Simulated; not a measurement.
# From LDA to G0W0: MoSTe/WSe2 (heterobilayer), part 2 of 2

Wanted: the gap of MoSTe/WSe2 (heterobilayer) with a many-body correction, and the time that it takes.

LDA, then G0W0 on it, plane waves, PAW. Known limits of the many-body steps: finite bands, screening cutoff and k mesh; no spin-orbit coupling in G0W0.

So far. Step 2 (The LDA band structure): Over mesh and path the gap is 0.543 eV, from k = (0.333, 0.333, 0.000) to k = (0.200, 0.200, 0.000). The least direct gap found is 0.677 eV, at k = (0.333, 0.333, 0.000). The program's warnings for this run: xc potential rough in thin density.

In doubt: masses and optical values from hybrid runs of this build are listed as unsure (in some of the runs), which bears on the screening that GW takes from such a start.

### 3. One-shot GW

G0W0 replaces the xc potential by a self-energy built once from the orbitals of the start. Levels are corrected in the window of bands that the input names, at points of the mesh.

This step: G0W0 on LDA, plane waves, PAW; PAW set soft_1.

input.yaml

```yaml
crystal:
  lattice:
    - [3.2699375088, 0.0, 0.0]
    - [-1.6349687544, 2.8318489514, 0.0]
    - [0.0, 0.0, 43.9]
  atoms:
    - { symbol: Mo, position: [0.3333333333, 0.6666666667, 0.4252716979] }
    - { symbol: S, position: [0.6666666667, 0.3333333333, 0.4587684496] }
    - { symbol: Te, position: [0.6666666667, 0.3333333333, 0.3820193645] }
    - { symbol: W, position: [0.3333333333, 0.6666666667, 0.5802566344] }
    - { symbol: Se, position: [0.6666666667, 0.3333333333, 0.6179806355] }
    - { symbol: Se, position: [0.6666666667, 0.3333333333, 0.5424988879] }
  periodic: [true, true, false]
kpoints:
  mp_grid: { grid: [6, 6, 1] }
hamiltonian:
  xc: lda
  pseudopotentials: { kind: paw, paw: { folder: soft_1 }, xc_functional: pbe }
scf:
  occupations: { method: fixed }
  convergence: { dr2_threshold: 1.0e-10 }
gw:
  n_empty_bands: 599
  ecut_chi: 75.0
  qp_bands: [v2, c2]
  qp_kpoints: band_edges
  screening: { model: contour_deformation }
```

Started as:

```console
$ dft run input.yaml --threads 4 --pin off --max-ram 17510MiB --backend cpu --events-out ev --progress --plain --runs-dir out
```

Numbers of over 12 decimals in the logs are rounded to 6 here.

The log of the run:

```text
[...]
Crystal: 6 atoms, lattice volume = 406.513 Å³
Basis set: ecut = 420 eV, 8091 PW (Γ)
Bands: 50, of which v1, the nominal top of the filled ones, is band 41 counted from 1 (40 counted from 0)
Symmetry: 6 space group operations
[...]
k-points: 7 of 36 (time reversal used)
[...]
SCF iter   1: F=—  HF=-33441.778667 eV  |F-HF|=—  |Δ(HF+E_count)|=         —  Δρ=2.89e-2  dr2=6.18e0  ethr=3.10e-3  ⟨swp⟩=6.9  Hψ=1602  notcnv=0  defer=41
[...]
SCF iter  22: F=-33440.228635 eV  HF=-33440.228635 eV  |F-HF|=7.28e-10  |Δ(HF+E_count)|=  1.46e-11  Δρ=3.80e-8  dr2=9.66e-12  ethr=1.00e-12  ⟨swp⟩=21.0  Hψ=1987  notcnv=0
SCF 1 converged in 22 iterations: F = -33440.228635 eV  dr2 = 9.66e-12
[...]
NSCF: frozen V_eff on 7 k-points
G₀W₀ screening: q 1/7
[... further progress lines ...]
SCF converged after 22 iterations
Free energy (F): -33440.228635 eV
[...]
Internal energy: -33440.228635 eV  (E = F + TS)
E sigma→0 (E₀):  -33440.228635 eV
Fermi energy:    -4.716458 eV
[...]
--- Band table (eV; the first three rows and the last of 7) ---
  k-point 0: bands = [... 37 lower, -5.9368, -5.9368, -5.4940, -4.8112, -2.5661 (-2.5661°), -2.5661 (-2.5661°), -1.6377 (-1.6377°), -1.6377 (-1.6377°), ... 5 higher]
  k-point 1: bands = [... 37 lower, -6.4641, -6.0740, -5.5564, -5.1583, -3.2927, -2.8445, -2.5896, -2.4091, ... 5 higher]
  k-point 2: bands = [... 37 lower, -6.2499, -6.0973, -5.9363, -5.9065, -3.9172, -3.3021, -2.5850, -2.3261, ... 5 higher]
  k-point 6: bands = [... 37 lower, -7.5207, -6.9672, -5.6930, -4.7165, -4.0393, -3.1681, -3.0634, -2.2488, ... 5 higher]
  ° read free of the cell's end (the report's vacuum.weakly_bound_levels)
--- G₀W₀: contour deformation, 8 samples at zero and on the imaginary axis and 1 off it, 36 q-points, 599 empty bands' worth ---
  eigenvalues of the whole cell's RPA ε∞ on this k-mesh (on a slab, of 1 + 4πα/V) = 1.2567, 5.7948, 5.7948; static W/v taken at q = 0 is 0.321312
  bands read: the sum over 640 bands ends inside a degenerate multiplet in 1 slot, whose members it reads at an even weight; the widest, k=0: bands 640 to 641 (counted from 1) at 1/2 each
  gw.qp_kpoints: band_edges: 7 of 7 stored k-points solved, in 1 pass; an edge of the gap read off the rows below is read off those points alone
    ik  band        ε_KS         Σx   Σc(E_QP)       V_xc       Z   E_QP_lin       E_QP  E_QP is
     0    40     -5.4940   -17.8017     0.9745   -16.9185  0.7222    -5.4030    -5.4028  root
     0    41     -4.8112   -18.7611     0.7349   -18.1746  0.7323    -4.6633    -4.6629  root
     0    42     -2.5661   -13.8146    -4.0877   -18.6151  0.7099    -1.8322    -1.8533  root
     0    43     -2.5661   -13.8146    -4.0877   -18.6151  0.7099    -1.8322    -1.8533  root
     1    40     -5.5564   -18.3918     1.2366   -17.2197  0.7241    -5.4920    -5.4918  root
     1    41     -5.1583   -18.9956     0.9575   -18.1760  0.7311    -5.0208    -5.0205  root
     1    42     -3.2927   -12.9003    -3.7680   -17.3648  0.7301    -2.5779    -2.5962  root
     1    43     -2.8445   -13.2952    -4.0854   -18.1211  0.7278    -2.0854    -2.1040  root
     2    40     -5.9363   -18.4639     1.3011   -17.2353  0.7227    -5.8639    -5.8638  root
     2    41     -5.9065   -19.1794     1.7433   -17.4245  0.7360    -5.9181    -5.9181  root
     2    42     -3.9172   -13.6001    -3.8383   -18.1778  0.7243    -3.1588    -3.1778  root
     2    43     -3.3021   -14.9077    -3.9574   -19.6410  0.7107    -2.5041    -2.5262  root
     3    40     -5.6444   -17.8548     1.3436   -16.4709  0.7372    -5.6847    -5.6846  root
     3    41     -5.5695   -18.5133     1.7170   -16.7312  0.7447    -5.6347    -5.6346  root
     3    42     -3.4536   -16.4193    -4.2992   -21.6191  0.7017    -2.5190    -2.5530  root
     3    43     -3.4354   -13.8526    -4.2741   -18.8690  0.7102    -2.6670    -2.6931  root
     4    40     -5.7118   -18.8045     1.3433   -17.5433  0.7261    -5.6297    -5.6295  root
     4    41     -5.5003   -19.4506     1.1623   -18.4275  0.7270    -5.3616    -5.3611  root
     4    42     -4.1291   -13.5354    -3.5043   -17.7614  0.7322    -3.3924    -3.4074  root
     4    43     -3.2681   -14.2899    -4.1514   -19.2123  0.7124    -2.4718    -2.4971  root
     5    40     -5.8081   -18.4051     0.8331   -17.7670  0.7200    -5.6141    -5.6131  root
     5    41     -5.2325   -18.5615     0.9523   -17.7146  0.7370    -5.1270    -5.1271  root
     5    42     -3.8306   -14.2076    -3.8095   -18.7601  0.7190    -3.0675    -3.0876  root
     5    43     -3.1383   -15.7365    -4.4817   -21.0651  0.6962    -2.2582    -2.2913  root
     6    40     -5.6930   -18.3593     0.4400   -18.1926  0.7193    -5.4211    -5.4197  root
     6    41     -4.7165   -18.5472     0.4762   -18.2410  0.7368    -4.5470    -4.5465  root
     6    42     -4.0393   -15.6003    -3.8933   -20.3256  0.7110    -3.1832    -3.2074  root
     6    43     -3.1681   -13.3156    -4.0190   -18.0792  0.7222    -2.4043    -2.4236  root
```

Run time: 11 min. Hardware: 4 threads of Arm Neoverse V2, shared host; peak memory 7.4 GiB; 43 min of CPU time.

Numbers from this step:

- bands summed: 640
- plane waves in the screening matrix: 565
- q-points in the mesh: 36
- G0W0 gap over the corrected points: 1.139 eV
- k of the valence top: 0.3333, 0.3333, 0
- k of the conduction bottom: 0.1667, 0.1667, 0
- starting gap on the mesh: 0.5873 eV
- Z at the valence top: 0.7368
- Z at the conduction bottom: 0.7322
- least direct G0W0 gap over the corrected points: 1.339 eV

Over all 7 irreducible mesh points the G0W0 gap is 1.139 eV, from k = (0.333, 0.333, 0.000) to k = (0.167, 0.167, 0.000). The LDA gap of this run on the mesh is 0.587 eV. The two states that bound the G0W0 gap lie that far apart at the start, so the correction of the gap is 1.139 − 0.587 = +0.552 eV. The program's warnings for this run: metallic iterate.

Labels follow the order of the start: v1 is the top filled band, c1 the lowest empty one; levels that stay degenerate share a row, the window can cut a multiplet, doubted levels are not marked in this list, bands outside the window were not corrected, and the list may be a part of the corrected levels. The levels before and after the correction (eV, zero at the valence-band top of each column):

|  | conduction bottom | valence top |
| --- | --- | --- |
| Kohn-Sham | 0.59 | 0.00 |
| G0W0 | 1.14 | 0.00 |

|  | level | occupation | energy (eV) |
| --- | --- | --- | --- |
| Kohn-Sham | (0.167 0.167 0) v2 | 2 | -0.995 |
| Kohn-Sham | (0.167 0.167 0) v1 | 2 | -0.784 |
| Kohn-Sham | (0.167 0.167 0) c1 | 0 | 0.587 |
| Kohn-Sham | (0.167 0.167 0) c2 | 0 | 1.448 |
| Kohn-Sham | (0.333 0.333 0) v2 | 2 | -0.977 |
| Kohn-Sham | (0.333 0.333 0) v1 | 2 | 0.000 |
| Kohn-Sham | (0.333 0.333 0) c1 | 0 | 0.677 |
| Kohn-Sham | (0.333 0.333 0) c2 | 0 | 1.548 |
| G0W0 | (0.167 0.167 0) v2 | 2 | -1.083 |
| G0W0 | (0.167 0.167 0) v1 | 2 | -0.815 |
| G0W0 | (0.167 0.167 0) c1 | 0 | 1.139 |
| G0W0 | (0.167 0.167 0) c2 | 0 | 2.049 |
| G0W0 | (0.333 0.333 0) v2 | 2 | -0.873 |
| G0W0 | (0.333 0.333 0) v1 | 2 | 0.000 |
| G0W0 | (0.333 0.333 0) c1 | 0 | 1.339 |
| G0W0 | (0.333 0.333 0) c2 | 0 | 2.123 |

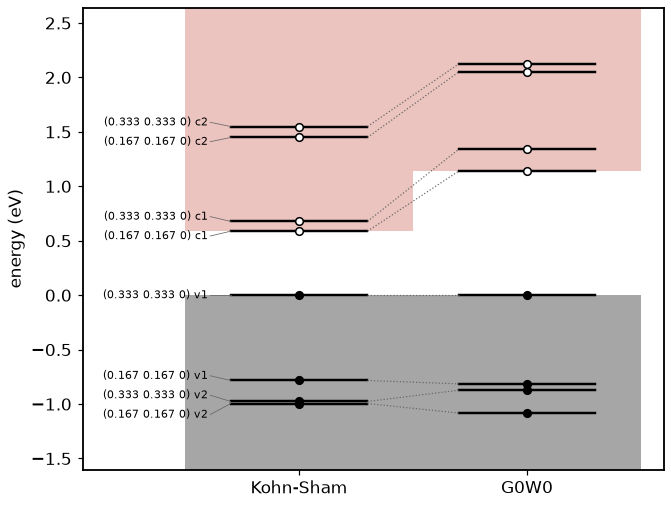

Levels before and after the correction. Shaded: valence and conduction bands. Filled marks are occupied levels, open marks empty ones.

The parts of the quasiparticle energy for the two states that bound the G0W0 gap, in eV on the run's own scale (QP = start + Σx + Σc − Vxc, with Σc at the quasiparticle energy):

| edge | k | band | start | Σx | Σc | Vxc | Z | QP |
| --- | --- | --- | --- | --- | --- | --- | --- | --- |
| valence top | (0.333, 0.333, 0.000) | 41 | −4.716 | −18.547 | 0.476 | −18.241 | 0.737 | −4.546 |
| conduction bottom | (0.167, 0.167, 0.000) | 42 | −4.129 | −13.535 | −3.504 | −17.761 | 0.732 | −3.407 |

### 4. Spin-orbit coupling in LDA

This run has two-component orbitals with spin-orbit coupling.

This step: DFT, LDA with spin-orbit coupling, plane waves, PAW; PAW set soft_1.

input.yaml, as its differences from that of step 3:

```diff
@@ -15,13 +15,23 @@
   mp_grid: { grid: [6, 6, 1] }
+  band_path:
+    path:
+      - [0.0, 0.0, 0.0]
+      - [0.5, 0.0, 0.0]
+      - [0.3333333333, 0.3333333333, 0.0]
+      - [0.2, 0.2, 0.0]
+    npoints: 1
 hamiltonian:
   xc: lda
-  pseudopotentials: { kind: paw, paw: { folder: soft_1 }, xc_functional: pbe }
+  pseudopotentials: { kind: paw_fr, paw: { folder: soft_1 }, xc_functional: pbe }
 scf:
-  occupations: { method: fixed }
-  convergence: { dr2_threshold: 1.0e-10 }
-gw:
-  n_empty_bands: 599
-  ecut_chi: 75.0
-  qp_bands: [v2, c2]
-  qp_kpoints: band_edges
-  screening: { model: contour_deformation }
+  occupations: { method: fermi_dirac, width: 0.02 }
+  n_extra_bands: 12
+magnetization:
+  noncollinear: true
+  spin_orbit: true
+output:
+  eigenvalues: true
+  write_density: true
+  write_potential: true
+  elf: true
+  volumetric_format: npy
```

The log of the run:

```text
[...]
non-collinear run that drives no moment, with spin-orbit: no starting moment large enough to seed its density (crystal.atoms[].spin), no starting occupations that ask for one, no magnetisation constraint and no magnetic field, so the semilocal B_xc is pinned to zero
Crystal: 6 atoms, lattice volume = 406.513 Å³
Basis set: ecut = 420 eV, 8091 PW (Γ)
Bands: 94, of which v1, the nominal top of the filled ones, is band 82 counted from 1 (81 counted from 0)
Symmetry: 6 space group operations + 6 with time reversal
[...]
k-points: 7 of 36 (time reversal used)
Projection manifold: j_resolved (fully-relativistic pseudo-atomic orbitals)
[...]
SCF iter   1: F=—  HF=-33469.470867 eV  |F-HF|=—  |Δ(HF+E_count)|=         —  Δρ=2.90e-2  dr2=6.17e0  dr2_m=0.00e0 (ungated)  ethr=3.10e-3  |M|=0.00e0 ∫|m|=0.00e0 μB  |m|>n=0.0e0 m-floor=0.0e0 τ_xc=0.0e0  β_m=0.30  ⟨swp⟩=11.7  Hψ=4251  notcnv=0
[...]
spin=Noncollinear: Resta preconditioning applied to the charge; magnetization (m_x, m_y, m_z) channels mix plain (no charge-response kernel on spin).
SCF iter   2: F=—  HF=-33468.289144 eV  |F-HF|=—  |Δ(HF+E_count)|=    1.18e0  Δρ=1.46e-2  dr2=1.27e0  dr2_m=0.00e0 (ungated)  ethr=3.10e-3  |M|=0.00e0 ∫|m|=0.00e0 μB  |m|>n=0.0e0 m-floor=0.0e0 τ_xc=0.0e0  β_m=0.68  ⟨swp⟩=4.0  Hψ=1195  notcnv=0  defer=44
[...]
spin=Noncollinear: LDOS preconditioning applied to the charge; magnetization (m_x, m_y, m_z) channels mix plain (no charge-response kernel on spin).
SCF iter   3: F=—  HF=-33468.074910 eV  |F-HF|=—  |Δ(HF+E_count)|=   2.14e-1  Δρ=7.21e-3  dr2=9.56e-1  dr2_m=0.00e0 (ungated)  ethr=1.55e-3  |M|=0.00e0 ∫|m|=0.00e0 μB  |m|>n=0.0e0 m-floor=0.0e0 τ_xc=0.0e0  β_m=0.60  ⟨swp⟩=4.3  Hψ=1606  notcnv=0  defer=36
[...]
SCF iter  15: F=-33467.907347 eV  HF=-33467.907347 eV  |F-HF|=6.75e-9  |Δ(HF+E_count)|=   1.11e-8  Δρ=6.63e-7  dr2=8.52e-9  dr2_m=0.00e0 (ungated)  ethr=1.22e-10  |M|=0.00e0 ∫|m|=0.00e0 μB  |m|>n=0.0e0 m-floor=0.0e0 τ_xc=0.0e0  ⟨swp⟩=3.1  Hψ=1306  notcnv=0
SCF 1 converged in 15 iterations: F = -33467.907347 eV  dr2 = 8.52e-9
[...]
SCF converged after 15 iterations
Magnetization: |M| = 0.0000 μB,  M = (+0.0000, +0.0000, +0.0000) μB
Absolute magnetization: 0.0000 μB (∫|m|)
  site 0: m = (+0.0000, +0.0000, +0.0000) μB, |m| = 0.0000 μB  (R = 0.99 Å)
  site 1: m = (+0.0000, +0.0000, +0.0000) μB, |m| = 0.0000 μB  (R = 0.99 Å)
  site 2: m = (+0.0000, +0.0000, +0.0000) μB, |m| = 0.0000 μB  (R = 1.10 Å)
  site 3: m = (+0.0000, +0.0000, +0.0000) μB, |m| = 0.0000 μB  (R = 1.04 Å)
  site 4: m = (+0.0000, +0.0000, +0.0000) μB, |m| = 0.0000 μB  (R = 1.04 Å)
  site 5: m = (+0.0000, +0.0000, +0.0000) μB, |m| = 0.0000 μB  (R = 1.04 Å)
Free energy (F): -33467.907347 eV
[...]
Internal energy: -33467.907335 eV  (E = F + TS)
E sigma→0 (E₀):  -33467.907341 eV
Entropy (-TS):   -0.000012 eV (-0.002 meV/atom)
Fermi energy:    -4.316208 eV
[...]
--- Band table (eV; the first three rows and the last of 7) ---
  k-point 0: bands = [... 78 lower, -5.4481, -5.4481, -4.7528, -4.7528, -2.5878 (-2.5878°), -2.5878 (-2.5878°), -2.5364 (-2.5364°), -2.5364 (-2.5364°), ... 8 higher]
  k-point 1: bands = [... 78 lower, -5.5790, -5.4982, -5.1268, -5.1060, -3.3175, -3.3135, -2.8549, -2.8442, ... 8 higher]
  k-point 2: bands = [... 78 lower, -6.0368, -6.0169, -5.7443, -5.7400, -3.9303, -3.8802, -3.3000, -3.2921, ... 8 higher]
  k-point 6: bands = [... 78 lower, -5.7718, -5.5874, -4.9259, -4.4657, -4.0462, -4.0181, -3.1616, -3.1586, ... 8 higher]
  ° read free of the cell's end (the report's vacuum.weakly_bound_levels)
```

Elapsed: 47 s, on 4 threads; peak memory 2.9 GiB.

This step gave:

```
gap                             : 0.2937 eV
valence top at                  : K
conduction bottom at            : k = (0.200, 0.200, 0.000)
least direct gap                : 0.4195 eV
cell height                     : 43.90 Å
thickness between outer atoms   : 10.36 Å
ionisation potential (top face) : 5.133 eV
electron affinity (top face)    : 4.840 eV
```

Over mesh and listed points the gap is 0.294 eV, from k = (0.333, 0.333, 0.000) to k = (0.200, 0.200, 0.000). The least direct gap found is 0.419 eV, at k = (0.333, 0.333, 0.000). LDA+SOC against LDA: 0.294 − 0.543 = −0.249 eV, with the same mesh, set of files (read in its fully relativistic form for the spin-orbit run) and cutoff, and both edges at the same k points. The spin-orbit run sees mesh and listed points alone, so its gap is an upper bound: the coupling can move an edge off these points, the more so as this crystal has no centre of inversion, and the change over the zone, its sign included where it is small, is not known. The program's warnings for this run: xc potential rough in thin density.

### 5. The runs together

Each gap is the least one over the points named; times are wall times on shared hosts, not benchmarks. A G0W0 time includes the run's own self-consistent start. Runs with listed points see these and the mesh alone, so an edge that moves elsewhere is missed. Rows marked * are further runs, not shown as steps, whose inputs differ from the G0W0 step on the same start in the columns given; solver thresholds can differ too.

| level | mesh | files, cutoff | bands summed, screening | points | gap (eV) | valence top | conduction bottom | least direct gap (eV) | time |
| --- | --- | --- | --- | --- | --- | --- | --- | --- | --- |
| LDA | 6×6×1 | soft_1 PAW, 420 eV | - | mesh and path | 0.543 | (0.333, 0.333, 0.000) | (0.200, 0.200, 0.000) | 0.677 | 11 s |
| LDA+SOC | 6×6×1 | soft_1 PAW, 420 eV | - | mesh and listed points | 0.294 | (0.333, 0.333, 0.000) | (0.200, 0.200, 0.000) | 0.419 | 47 s |
| G0W0@LDA* | 6×6×1 | soft_1 PAW, 420 eV | 283, 41 eV | all 7 irreducible mesh points | 1.120 | (0.333, 0.333, 0.000) | (0.167, 0.167, 0.000) | 1.351 | 1.8 min |
| G0W0@LDA | 6×6×1 | soft_1 PAW, 420 eV | 640, 75 eV | all 7 irreducible mesh points | 1.139 | (0.333, 0.333, 0.000) | (0.167, 0.167, 0.000) | 1.339 | 11 min |

### 6. Outcome

| Property | Result |
| --- | --- |
| LDA gap over mesh and path | 0.543 eV, from k = (0.333, 0.333, 0.000) to k = (0.200, 0.200, 0.000) |
| G0W0@LDA gap over all 7 irreducible mesh points | 1.139 eV, from k = (0.333, 0.333, 0.000) to k = (0.167, 0.167, 0.000) |
| LDA+SOC gap over mesh and listed points | 0.294 eV |
| GW settings | 6×6×1 mesh, 599 empty bands, screening to 75 eV, PAW set soft_1 files |
| known limits | finite bands, screening cutoff and k mesh; no spin-orbit coupling in G0W0 |

In words: Over all 7 irreducible mesh points the G0W0 gap is 1.139 eV, from k = (0.333, 0.333, 0.000) to k = (0.167, 0.167, 0.000). The LDA gap of this run on the mesh is 0.587 eV. The two states that bound the G0W0 gap lie that far apart at the start, so the correction of the gap is 1.139 − 0.587 = +0.552 eV. The valence state moves by −4.546 − (−4.716) = +0.170 eV and the conduction state by −3.407 − (−4.129) = +0.722 eV, on the run's own scale; with 283 bands the edge states move by +0.483 and +1.016 eV, so the split between the edges depends on the bands and cutoff. Over mesh and path, LDA puts the conduction bottom at k = (0.200, 0.200, 0.000), where no G0W0 correction was computed. The G0W0 gap over the whole zone is therefore not known from this run; at its settings it can only be equal to or under the 1.139 eV found, and no correction is carried over from another point. For the start itself the gap is 0.543 eV over mesh and path and 0.587 eV on the mesh of the G0W0 run. From 283 bands and 41 eV to 640 bands and 75 eV the gap moves by 1.139 − 1.120 = +0.019 eV; bands and screening cutoff rise together, so their parts are not told apart. Two runs can't test a law of convergence, so the limit is not known. G0W0 on other starts in this series, not shown as steps and not all at these settings: 1.264 eV on HSE06 (6×6×1, soft_1 PAW, 319 bands, 45 eV). LDA+SOC against LDA: 0.294 − 0.543 = −0.249 eV, with the same mesh, set of files (read in its fully relativistic form for the spin-orbit run) and cutoff, and both edges at the same k points. The spin-orbit run sees mesh and listed points alone, so its gap is an upper bound: the coupling can move an edge off these points, the more so as this crystal has no centre of inversion, and the change over the zone, its sign included where it is small, is not known. What spin-orbit coupling does to the G0W0 levels was not computed, so no sum with the G0W0 gap is formed. For the G0W0 step: the program's warnings for this run: metallic iterate. For the further run with 283 bands on the 6×6×1 mesh, the program warns: metallic iterate. The G0W0 runs are scalar-relativistic. No pair of G0W0 runs that differ in the mesh alone is shown (6×6×1 is a supercell whose nearest images lie 20 Å apart), so the error from the mesh is not known here. G0W0 is shown with one set of atomic data (soft_1 PAW), so the error from the files is not known here.

[Paths, hosts, dates, memory and timing lines, banners, echoed tables and standing remarks are left out of the program output.]

[Logs are printed without paths, hosts, clocks, repeated set-up lines and the standing remarks that a program may print on its own settings, such as how far it seeks lower states.]

[Runs of the session that timed out or met a known fault of the program may be left out.]

[Cells called generated may have been cut or substituted from an entry of the Crystallography Open Database or the Materials Project.]

[Hosts, paths, dates, database ids (printed as entryN), source tags and the programs' standing remarks are cut or masked in the printed files.]
